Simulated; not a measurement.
# As3S2: a trial structure relaxed, part 2 of 3

Aim: relax As3S2 from this start, anti-A-type sesquioxide type (P-3m1, No. 164), and see where it ends.

DFT PBE, scalar-relativistic, plane waves, PAW. The steps go on from the part before.

**4. Full relaxation**

The input, input.yaml:

```yaml
crystal:
  lattice:
    - [4.781531903, 0.0, 0.0]
    - [-2.3907659515, 4.140928097, 0.0]
    - [0.0, 0.0, 5.4740414408]
  atoms:
    - { symbol: As, position: [0.0, 0.0, 0.0] }
    - { symbol: As, position: [0.3333333333, 0.6666666667, 0.777375398] }
    - { symbol: As, position: [0.6666666667, 0.3333333333, 0.222624602] }
    - { symbol: S, position: [0.3333333333, 0.6666666667, 0.2120893171] }
    - { symbol: S, position: [0.6666666667, 0.3333333333, 0.7879106829] }
basis:
  ecutwfc: 420
kpoints:
  mp_grid: { grid: [12, 12, 8] }
hamiltonian:
  xc: pbe
scf:
  occupations: { method: gaussian, width: 0.1 }
output:
  forces: true
  stress: true
  eigenvalues: true
relax:
  adjacent_minimum: "off"
  f_tol: 0.01
  max_steps: 80
  cell: { stress_tol: 0.05 }
```

On the command line:

```bash
$ dft run input.yaml --threads 1 --pin off --max-ram 2560MiB --backend cpu --events-out ev --progress --plain --runs-dir out
```

What it wrote:

```text
Warning: RAYON_NUM_THREADS=1 ignored (pool sized by the plan → 1); use --threads N
Engine: dft, aarch64-unknown-linux-gnu
Pseudopotentials: kind: paw
Pseudopotential: As, paw, valence charge 15, recommended cutoff 420 eV (normal), As.paw
Pseudopotential: S, paw, valence charge 6, recommended cutoff 420 eV (normal), S.paw
Functional definition: PBE
  parameter kappa = 0.804
  parameter beta = 0.06672455060314922
  exchange = pbe_x(kappa = kappa, mu = beta*pi^2/3)
  correlation = pbe_c(beta = beta)
Crystal: 5 atoms, lattice volume = 108.386 Å³
Basis set: ecut = 420 eV, 2065 PW (Γ), exchange–correlation on 64×64×80 points (8 copies of the dense FFT grid, shifted against one another)
Bands: 35, of which v1, the nominal top of the filled ones, is band 29 counted from 1 (28 counted from 0)
Symmetry: 12 space group operations
Space group: P-3m1 (ITA 164), of the structure as read, at distance tolerance 4.8e-5 Å
k-points: 131 of 1152
Non-local potential: As, projectors of the file, l = 0: 2, l = 1: 2, l = 2: 3, l = 3: 1
Non-local potential: S, projectors of the file, l = 0: 2, l = 1: 2, l = 2: 2
PAW form: soft (Blöchl's): semilocal exchange-correlation on the pseudo side does not see the compensation charge
PAW one-centre angular grid: As, 590 points (default); XC on 64 Gauss nodes
PAW one-centre angular grid: S, 110 points (default); XC on 64 Gauss nodes
Initial density: superposition of atomic densities (neutral atoms: chi_scale 0, normalization atom), corrected by the library's trained network
Initial wavefunctions: pseudopotential atomic-orbital guess
Functional: x = pbe(κ = 0.804, μ = 0.2195149727645171), c = pbe(β = 0.06672455060314922)
SCF iter   1: F=—  HF=-16370.339102 eV  |F-HF|=—  |Δ(HF+E_count)|=         —  Δρ=4.59e-3  dr2=4.13e-2  ethr=1.77e-3  ⟨swp⟩=6.5  Hψ=18669  notcnv=0
preconditioner: auto → LDOS  [metal: Δε(μ)=0.021 eV  Ē_g=8.648 eV  σ=0.100 eV  W_gap=0.12  n_scr=22 (ndim 8)  ℏωp=18.5 eV  f_vac=0.069  D(μ)=1.71/eV (n_scr^D=8)  β→1.0]
SCF iter   2: F=—  HF=-16370.337088 eV  |F-HF|=—  |Δ(HF+E_count)|=   2.01e-3  Δρ=2.52e-3  dr2=2.21e-2  ethr=7.25e-5  ⟨swp⟩=2.0  Hψ=7722  notcnv=0  defer=143
SCF iter   3: F=—  HF=-16370.332295 eV  |F-HF|=—  |Δ(HF+E_count)|=   4.79e-3  Δρ=5.66e-4  dr2=6.85e-4  ethr=3.87e-5  ⟨swp⟩=2.0  Hψ=5768  notcnv=0  defer=144
SCF iter   4: F=—  HF=-16370.332218 eV  |F-HF|=—  |Δ(HF+E_count)|=   7.74e-5  Δρ=1.09e-4  dr2=1.96e-5  ethr=1.20e-6  ⟨swp⟩=2.2  Hψ=6437  notcnv=0  defer=143
SCF iter   5: F=—  HF=-16370.332162 eV  |F-HF|=—  |Δ(HF+E_count)|=   5.62e-5  Δρ=3.30e-5  dr2=1.37e-6  ethr=3.43e-8  ⟨swp⟩=2.0  Hψ=6120  notcnv=0  defer=115
SCF iter   6: F=—  HF=-16370.332163 eV  |F-HF|=—  |Δ(HF+E_count)|=   1.12e-6  Δρ=8.52e-6  dr2=1.23e-7  ethr=2.40e-9  ⟨swp⟩=2.0  Hψ=6870  notcnv=0  defer=114
SCF iter   7: F=-16370.332163 eV  HF=-16370.332163 eV  |F-HF|=4.65e-9  |Δ(HF+E_count)|=   8.38e-8  Δρ=2.59e-6  dr2=9.24e-9  ethr=1.75e-10  ⟨swp⟩=8.3  Hψ=18495  notcnv=0
SCF 1 converged in 7 iterations: F = -16370.332163 eV  dr2 = 9.24e-9
relax step   1: F+E_penalty+E_count = -16370.33216276 eV  Δ(F+E_penalty+E_count) = +0.000e0 eV  max|allowed force component| = 4.712e-1 eV/Å  Δτ_max = 0.0000 Å  P = +0.100 GPa  Ω = 108.386 Å³  (7 SCF iters, dr2 threshold 1.00e-7 eV, accepted)
Crystal: 5 atoms, lattice volume = 111.897 Å³
Basis set: ecut = 420 eV, 2167 PW (Γ), exchange–correlation on 64×64×80 points (8 copies of the dense FFT grid, shifted against one another)
Initial density: handed on by an earlier stage of this run
Initial wavefunctions: those handed on with the density
iter 1 solved again at ethr=1.34e-5 eV; its pass at ethr=3.10e-3 eV (dr2=7.66e-3 eV) is discarded
SCF iter   1: F=—  HF=-16370.375126 eV  |F-HF|=—  |Δ(HF+E_count)|=         —  Δρ=2.84e-3  dr2=7.69e-3  ethr=1.34e-5  ⟨swp⟩=1.9  Hψ=22378  notcnv=0
preconditioner: auto → LDOS  [metal: Δε(μ)=0.002 eV  Ē_g=8.590 eV  σ=0.100 eV  W_gap=0.01  n_scr=22 (ndim 8)  ℏωp=18.2 eV  f_vac=0.084  D(μ)=2.40/eV (n_scr^D=20)  β→1.0]
SCF iter   2: F=—  HF=-16370.374488 eV  |F-HF|=—  |Δ(HF+E_count)|=   6.38e-4  Δρ=8.42e-4  dr2=1.98e-3  ethr=1.34e-5  ⟨swp⟩=2.0  Hψ=6210  notcnv=0
SCF iter   3: F=—  HF=-16370.374091 eV  |F-HF|=—  |Δ(HF+E_count)|=   3.97e-4  Δρ=3.76e-4  dr2=2.93e-4  ethr=3.47e-6  ⟨swp⟩=2.1  Hψ=6215  notcnv=0
SCF iter   4: F=—  HF=-16370.374116 eV  |F-HF|=—  |Δ(HF+E_count)|=   2.51e-5  Δρ=7.80e-5  dr2=8.03e-6  ethr=5.15e-7  ⟨swp⟩=2.0  Hψ=5750  notcnv=0
SCF iter   5: F=—  HF=-16370.374120 eV  |F-HF|=—  |Δ(HF+E_count)|=   3.58e-6  Δρ=1.78e-5  dr2=4.03e-7  ethr=8.77e-10  ⟨swp⟩=4.1  Hψ=22232  notcnv=0
SCF iter   6: F=-16370.374120 eV  HF=-16370.374120 eV  |F-HF|=2.87e-8  |Δ(HF+E_count)|=   9.55e-8  Δρ=6.24e-6  dr2=6.36e-8  ethr=7.07e-10  ⟨swp⟩=5.0  Hψ=18983  notcnv=0
SCF 2 converged in 6 iterations: F = -16370.374120 eV  dr2 = 6.36e-8
relax step   2: F+E_penalty+E_count = -16370.37412011 eV  Δ(F+E_penalty+E_count) = -4.196e-2 eV  max|allowed force component| = 5.065e-1 eV/Å  Δτ_max = 0.0681 Å  P = -0.824 GPa  Ω = 111.897 Å³  energy of the carried Pulay correction = -3.408e-4 eV  (6 SCF iters, dr2 threshold 5.00e-7 eV, accepted)
Crystal: 5 atoms, lattice volume = 116.768 Å³
Basis set: ecut = 420 eV, 2305 PW (Γ), exchange–correlation on 64×64×80 points (8 copies of the dense FFT grid, shifted against one another)
iter 1 solved again at ethr=1.94e-4 eV; its pass at ethr=3.10e-3 eV (dr2=1.10e-1 eV) is discarded
SCF iter   1: F=—  HF=-16370.471065 eV  |F-HF|=—  |Δ(HF+E_count)|=         —  Δρ=8.23e-3  dr2=1.12e-1  ethr=1.94e-4  ⟨swp⟩=1.1  Hψ=22809  notcnv=0
preconditioner: auto → LDOS  [metal: Δε(μ)=0.009 eV  Ē_g=8.907 eV  σ=0.100 eV  W_gap=0.05  n_scr=22 (ndim 8)  ℏωp=17.9 eV  f_vac=0.121  D(μ)=1.42/eV (n_scr^D=8)  β→1.0]
SCF iter   2: F=—  HF=-16370.469582 eV  |F-HF|=—  |Δ(HF+E_count)|=   1.48e-3  Δρ=5.26e-3  dr2=7.78e-2  ethr=1.94e-4  ⟨swp⟩=3.5  Hψ=8684  notcnv=0
SCF iter   3: F=—  HF=-16370.446957 eV  |F-HF|=—  |Δ(HF+E_count)|=   2.26e-2  Δρ=1.01e-3  dr2=2.59e-3  ethr=1.36e-4  ⟨swp⟩=3.0  Hψ=9033  notcnv=0  defer=20
SCF iter   4: F=—  HF=-16370.446219 eV  |F-HF|=—  |Δ(HF+E_count)|=   7.38e-4  Δρ=2.03e-4  dr2=3.64e-5  ethr=4.54e-6  ⟨swp⟩=3.0  Hψ=8553  notcnv=0  defer=20
SCF iter   5: F=—  HF=-16370.446224 eV  |F-HF|=—  |Δ(HF+E_count)|=   4.82e-6  Δρ=4.20e-5  dr2=2.26e-6  ethr=6.38e-8  ⟨swp⟩=2.0  Hψ=5973  notcnv=0  defer=20
SCF iter   6: F=-16370.446224 eV  HF=-16370.446224 eV  |F-HF|=6.02e-9  |Δ(HF+E_count)|=   7.56e-7  Δρ=1.04e-5  dr2=1.22e-7  ethr=8.77e-10  ⟨swp⟩=7.4  Hψ=21429  notcnv=0
SCF 3 converged in 6 iterations: F = -16370.446224 eV  dr2 = 1.22e-7
relax step   3: F+E_penalty+E_count = -16370.44622438 eV  Δ(F+E_penalty+E_count) = -7.210e-2 eV  max|allowed force component| = 7.975e-1 eV/Å  Δτ_max = 0.1176 Å  P = +2.899 GPa  Ω = 116.768 Å³  energy of the carried Pulay correction = -7.958e-4 eV  (6 SCF iters, dr2 threshold 5.00e-7 eV, accepted)
[... from here on, the SCF cycles and remarks between the steps are left out ...]
relax step   4: F+E_penalty+E_count = -16370.46337942 eV  Δ(F+E_penalty+E_count) = -1.716e-2 eV  max|allowed force component| = 4.347e-1 eV/Å  Δτ_max = 0.0836 Å  P = -0.443 GPa  Ω = 116.420 Å³  energy of the carried Pulay correction = -7.640e-4 eV  (6 SCF iters, dr2 threshold 5.00e-7 eV, accepted)
relax step   5: F+E_penalty+E_count = -16370.49804421 eV  Δ(F+E_penalty+E_count) = -3.466e-2 eV  max|allowed force component| = 2.965e-1 eV/Å  Δτ_max = 0.0743 Å  P = -0.681 GPa  Ω = 122.223 Å³  energy of the carried Pulay correction = -1.283e-3 eV  (6 SCF iters, dr2 threshold 5.00e-7 eV, accepted)
relax step   6: F+E_penalty+E_count = -16370.49380450 eV  Δ(F+E_penalty+E_count) = +4.240e-3 eV  max|allowed force component| = 4.345e-1 eV/Å  Δτ_max = 0.0585 Å  P = +0.531 GPa  Ω = 126.504 Å³  energy of the carried Pulay correction = -1.649e-3 eV  (6 SCF iters, dr2 threshold 5.00e-7 eV, rejected (line search))
relax step   7: F+E_penalty+E_count = -16370.50757467 eV  Δ(F+E_penalty+E_count) = -9.530e-3 eV  max|allowed force component| = 3.577e-2 eV/Å  Δτ_max = 0.0364 Å  P = +0.052 GPa  Ω = 122.979 Å³  energy of the carried Pulay correction = -1.349e-3 eV  (9 SCF iters, accepted)
relax step   8: F+E_penalty+E_count = -16370.50787378 eV  Δ(F+E_penalty+E_count) = -2.991e-4 eV  max|allowed force component| = 2.916e-2 eV/Å  Δτ_max = 0.0156 Å  P = -0.016 GPa  Ω = 124.101 Å³  energy of the carried Pulay correction = -1.445e-3 eV  (5 SCF iters, dr2 threshold 8.00e-8 eV, accepted)
relax step   9: F+E_penalty+E_count = -16370.50810599 eV  Δ(F+E_penalty+E_count) = -2.322e-4 eV  max|allowed force component| = 6.240e-3 eV/Å  Δτ_max = 0.0037 Å  P = +0.012 GPa  Ω = 124.284 Å³  energy of the carried Pulay correction = -1.461e-3 eV  (5 SCF iters, dr2 threshold 7.96e-8 eV, accepted)
relax step  10: F+E_penalty+E_count = -16370.51096621 eV  Δ(F+E_penalty+E_count) = -2.860e-3 eV  max|allowed force component| = 7.112e-3 eV/Å  Δτ_max = 0.0000 Å  P = +0.047 GPa  Ω = 124.284 Å³  stress off target by 5.93e-2 GPa  SCF on the basis re-selected at this cell (its energy is not comparable with the rows above)  (6 SCF iters)
relax step  11: F+E_penalty+E_count = -16370.51121054 eV  Δ(F+E_penalty+E_count) = -2.443e-4 eV  max|allowed force component| = 6.993e-3 eV/Å  Δτ_max = 0.0096 Å  P = +0.046 GPa  Ω = 125.169 Å³  energy of the carried Pulay correction = -7.521e-5 eV  (6 SCF iters, dr2 threshold 8.79e-9 eV, accepted)
relax step  12: F+E_penalty+E_count = -16370.51124915 eV  Δ(F+E_penalty+E_count) = -3.862e-5 eV  max|allowed force component| = 6.510e-4 eV/Å  Δτ_max = 0.0046 Å  P = +0.004 GPa  Ω = 125.747 Å³  energy of the carried Pulay correction = -1.267e-4 eV  (6 SCF iters, dr2 threshold 1.09e-8 eV, accepted)
relax step  13: F+E_penalty+E_count = -16370.51123491 eV  Δ(F+E_penalty+E_count) = +1.424e-5 eV  max|allowed force component| = 1.234e-3 eV/Å  Δτ_max = 0.0026 Å  P = +0.003 GPa  Ω = 126.054 Å³  energy of the carried Pulay correction = -1.545e-4 eV  (7 SCF iters, accepted)
iter 1 solved again at ethr=1.13e-7 eV; its pass at ethr=3.10e-3 eV (dr2=6.43e-5 eV) is discarded
SCF iter   1: F=—  HF=-16370.511347 eV  |F-HF|=—  |Δ(HF+E_count)|=         —  Δρ=1.23e-5  dr2=2.29e-8  ethr=1.13e-7  ⟨swp⟩=3.1  Hψ=30290  notcnv=0
eigensolver tolerance schedule: the retry pair's looser diagonalisation over-reported the residual by 2801.78 of it (diagonalisation noise at 0.11 of the residual, at the tolerance the schedule requests for it); recorded, not acted on — ethr = c·dr2/N_el stays at c = 1.0e-1
preconditioner: auto → LDOS  [metal: Δε(μ)=0.018 eV  Ē_g=8.624 eV  σ=0.100 eV  W_gap=0.10  n_scr=22 (ndim 8)  ℏωp=17.2 eV  f_vac=0.162  D(μ)=1.97/eV (n_scr^D=8)  β→1.0]
SCF iter   2: F=—  HF=-16370.511389 eV  |F-HF|=—  |Δ(HF+E_count)|=   4.21e-5  Δρ=3.45e-6  dr2=1.41e-8  ethr=4.02e-11  ⟨swp⟩=3.2  Hψ=10639  notcnv=0
SCF iter   3: F=—  HF=-16370.511389 eV  |F-HF|=—  |Δ(HF+E_count)|=   5.70e-8  Δρ=1.34e-6  dr2=1.38e-9  ethr=2.47e-11  ⟨swp⟩=2.0  Hψ=8334  notcnv=0
SCF iter   4: F=—  HF=-16370.511389 eV  |F-HF|=—  |Δ(HF+E_count)|=   2.45e-8  Δρ=2.86e-7  dr2=5.75e-11  ethr=2.43e-12  ⟨swp⟩=2.0  Hψ=8331  notcnv=0
SCF iter   5: F=-16370.511389 eV  HF=-16370.511389 eV  |F-HF|=2.55e-11  |Δ(HF+E_count)|=  8.88e-10  Δρ=1.03e-7  dr2=2.99e-11  ethr=1.00e-12  ⟨swp⟩=5.4  Hψ=17627  notcnv=0
SCF 14 converged in 5 iterations: F = -16370.511389 eV  dr2 = 2.99e-11
relax step  14: F+E_penalty+E_count = -16370.51138861 eV  Δ(F+E_penalty+E_count) = -1.537e-4 eV  max|allowed force component| = 1.202e-3 eV/Å  Δτ_max = 0.0000 Å  P = +0.002 GPa  Ω = 126.054 Å³  stress off target by 7.98e-3 GPa  SCF on the basis re-selected at this cell (its energy is not comparable with the rows above)  (5 SCF iters)
basis re-selected at this cell: Δ(F+E_penalty+E_count) = -1.537e-4 eV, ΔP = -0.001 GPa vs the last step (what re-selecting the basis moved, of the pressure what is left beyond the Pulay correction that the steps carried, after the strain that the cell walked since its last selection, with what the two solves' SCF thresholds leave and, on support functions, any second-order correction that the steps lacked; it is no measure of the basis error at this ecutwfc). This SCF's stress stands 7.98e-3 GPa from its target on what of the cell is left free (relax.cell.stress_tol is 5.00e-2 GPa) and its largest allowed force component is 1.20e-3 eV/Å (relax.f_tol is 1.00e-2 eV/Å): within both
SCF converged after 5 iterations
Free energy (F): -16370.511389 eV
Harris-Foulkes:  -16370.511389 eV  (|F-HF|=2.55e-11)
Internal energy: -16370.501560 eV  (E = F + TS)
E sigma→0 (E₀):  -16370.506474 eV
Entropy (-TS):   -0.009829 eV (-1.966 meV/atom)
Fermi energy:    6.863463 eV
--- Per-component energies (eV) ---
  E_band       = -876.713448
  E_kinetic    = 514.858666
  E_local      = -7205.047171  (includes V_loc(G=0)·N_el)
  E_nonlocal   = -1954.729477
  E_hartree    = 3742.580936
  E_xc         = -428.894953
  E_vxc        = -408.300526  (∫ρ·V_xc dr)
  E_paw        = -6702.752243  (= ΣΔE_a)
  E_vpaw       = 691.342950  (= ΣTr[D̂ρ^β])
  E_aug_tail   = 0.000027  (compensation charges beyond the density's cutoff)
  E_ewald      = -4336.517345
  E_smearing   = -0.009829  (= −TS)
  E_closure    = 0.000000  (closes the sum)
  Σ components = -16370.511389   (vs F -16370.511389, Δ=0.00e0)
--- Forces (eV/Å), atoms counted from 1 ---
  atom   1  As     0.00000000    -0.00000000     0.00000000
  atom   2  As     0.00000000     0.00000000    -0.00107376
  atom   3  As    -0.00000000    -0.00000000     0.00107376
  atom   4  S      0.00000000     0.00000000     0.00120240
  atom   5  S     -0.00000000    -0.00000000    -0.00120240
  max |Σ_I F_I| component: 1.32e-30 eV/Å
--- Stress (GPa, compression-positive) ---
       -0.000774      -0.000000       0.000000
       -0.000000      -0.000774       0.000000
        0.000000       0.000000       0.007976
  P = ⅓ Tr σ = 0.0021 GPa (0.021 kbar)
--- Band table (eV; the first three rows and the last of 131) ---
  k-point 0: bands = ["-29.5712", "-29.5712", "-29.5484", "-29.5463", "-29.5253", "-29.5253", "-29.5246", "-29.5246", "-29.5122", "-29.5122", "-29.5112", "-29.5112", "-29.4547", "-29.4547", "-29.4207", "-9.0872", "-6.4472", "-4.0725", "-2.9320", "-1.1910", "1.1310", "1.4425", "1.4425", "2.6309", "2.6309", "3.6224", "4.5625", "4.5625", "6.4374", "7.6741", "7.6741", "10.1982", "10.1982", "10.2112", "11.6782"]
  k-point 1: bands = ["-29.5712", "-29.5712", "-29.5484", "-29.5463", "-29.5253", "-29.5253", "-29.5246", "-29.5246", "-29.5122", "-29.5122", "-29.5112", "-29.5112", "-29.4547", "-29.4547", "-29.4207", "-9.0802", "-6.4511", "-4.1093", "-2.9319", "-1.2242", "1.2671", "1.4531", "1.4531", "2.6346", "2.6346", "3.7228", "4.5307", "4.5307", "6.4151", "7.6335", "7.6335", "9.5273", "10.2121", "10.2121", "11.7393"]
  k-point 2: bands = ["-29.5712", "-29.5712", "-29.5484", "-29.5463", "-29.5252", "-29.5252", "-29.5246", "-29.5246", "-29.5122", "-29.5122", "-29.5112", "-29.5112", "-29.4547", "-29.4547", "-29.4207", "-9.0632", "-6.4613", "-4.1921", "-2.9339", "-1.3008", "1.4793", "1.4793", "1.6196", "2.6436", "2.6436", "3.9721", "4.4549", "4.4549", "6.3582", "7.5395", "7.5395", "8.4462", "10.2441", "10.2441", "11.2946"]
  k-point 130: bands = ["-29.5706", "-29.5706", "-29.5474", "-29.5474", "-29.5274", "-29.5254", "-29.5254", "-29.5243", "-29.5120", "-29.5107", "-29.5106", "-29.5106", "-29.4555", "-29.4555", "-29.4201", "-7.6820", "-7.6820", "-4.3267", "-3.5146", "-3.5146", "2.3338", "2.3770", "2.6586", "2.6586", "3.2415", "3.2415", "6.4140", "6.4140", "6.8008", "8.3054", "8.5546", "8.5546", "9.0278", "9.0278", "10.1461"]
--- Relaxed structure (12 steps of the walk, 11 accepted, 2 SCFs on fresh bases) ---
  F+E_penalty+E_count = -16370.51138861 eV   max|allowed force component| = 1.202e-3 eV/Å   (the final SCF, on the basis selected at the relaxed cell)
  cell:  # Å, volume = 126.0536 Å³
    - [4.94607366827735, 0.0, -7.725796396815646e-34]
    - [-2.473036834138675, 4.283425445717471, 6.965513498214271e-33]
    - [-8.844723928922683e-34, 8.69731186344064e-33, 5.949813066263354]
  atoms:
    - { symbol: As, position: [1.5992088875018432e-34, 8.991859969373829e-35, 3.1689995312189075e-20] }
    - { symbol: As, position: [0.33333333333333326, 0.6666666666666665, 0.8106022264267556] }
    - { symbol: As, position: [0.6666666666666665, 0.33333333333333326, 0.18939777357324397] }
    - { symbol: S, position: [0.33333333333333326, 0.6666666666666665, 0.1790712285286915] }
    - { symbol: S, position: [0.6666666666666665, 0.33333333333333326, 0.8209287714713084] }
```

Wall time 8.3 min (1 thread of Arm Neoverse V1, shared host); peak memory 0.68 GiB.

Relaxation path:

| step | E - E(step 1) (eV/cell) | largest force component (eV/Å) | pressure (GPa) | volume (Å³) |
| --- | --- | --- | --- | --- |
| 1 | 0.0000 | 0.4712 | 0.10 | 108.39 |
| 2 | -0.0420 | 0.5065 | -0.82 | 111.90 |
| 3 | -0.1141 | 0.7975 | 2.90 | 116.77 |
| 4 | -0.1312 | 0.4347 | -0.44 | 116.42 |
| 5 | -0.1659 | 0.2965 | -0.68 | 122.22 |
| 6 | -0.1616 | 0.4345 | 0.53 | 126.50 |
| 7 | -0.1754 | 0.0358 | 0.05 | 122.98 |
| 8 | -0.1757 | 0.0292 | -0.02 | 124.10 |
| 9 | -0.1759 | 0.0062 | 0.01 | 124.28 |
| 10 | -0.1788 | 0.0071 | 0.05 | 124.28 |
| 11 | -0.1790 | 0.0070 | 0.05 | 125.17 |
| 12 | -0.1791 | 0.0007 | 0.00 | 125.75 |
| 13 | -0.1791 | 0.0012 | 0.00 | 126.05 |
| 14 | -0.1792 | 0.0012 | 0.00 | 126.05 |

Step 1 is the start. Steps 10, 14 each repeat the geometry before them on a plane-wave basis chosen anew, so the energy can jump there without any move. Step 6 was tried and not accepted.

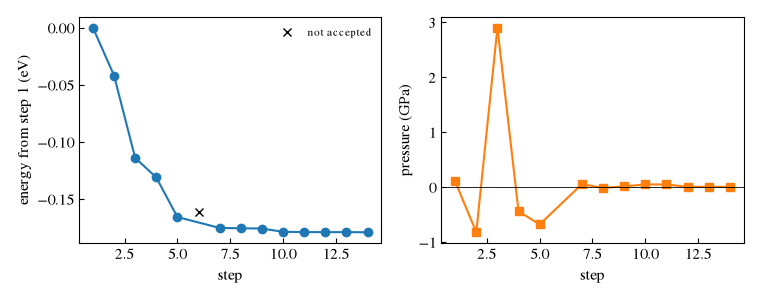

Energy and pressure along the relaxation.

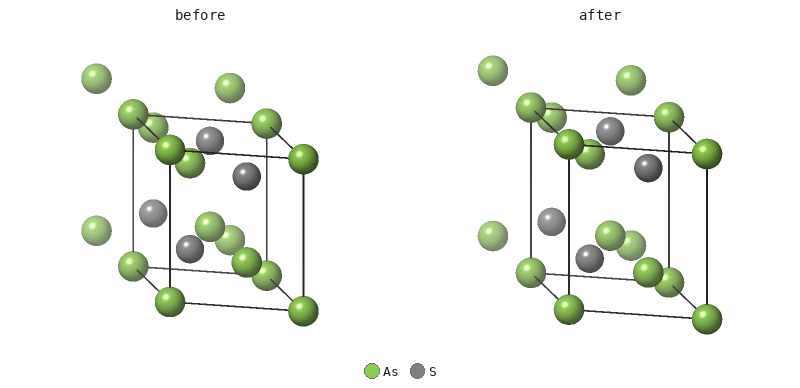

The structure before (left) and after (right) the relaxation, drawn at the same scale.

|  | before | after | change |
| --- | --- | --- | --- |
| a (Å) | 4.782 | 4.946 | +3.4 % |
| b (Å) | 4.782 | 4.946 | +3.4 % |
| c (Å) | 5.474 | 5.950 | +8.7 % |
| volume (Å³/atom) | 21.68 | 25.21 | +16.3 % |
| shortest distance (Å) | 2.380 | 2.192 | -7.9 % |
| space group (0.01 Å) | P-3m1 | P-3m1 | same |

The end holds layers, chains or molecules that no bond joins, and this functional has no dispersion term, so the space between them comes out too large.

The run keeps the 12 symmetry operations of the start, so it could not have lowered the symmetry.

(Part 2 of 3 ends here.)
